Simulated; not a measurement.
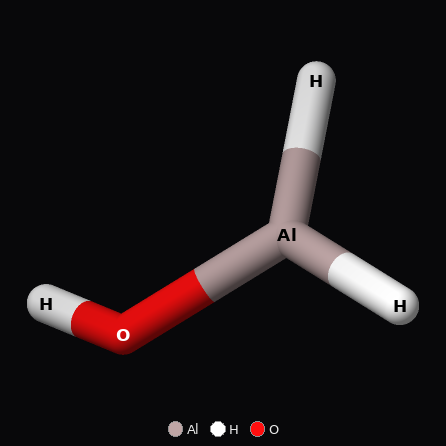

The geometry was computed by an optimisation with PBE0-D4/def2-TZVP. Method: RHF-CCSD(T), frozen core/def2-TZVPP.

Predict the main results.

The species is AlH3O.
- T1 diagnostic: 0.012

Timing: the CCSD(T)/def2-TZVPP run behind this (5 atoms in its input) took 2.8 s on 4 threads of Intel Xeon at 2.5 GHz. The host was shared, and the program was a development build.
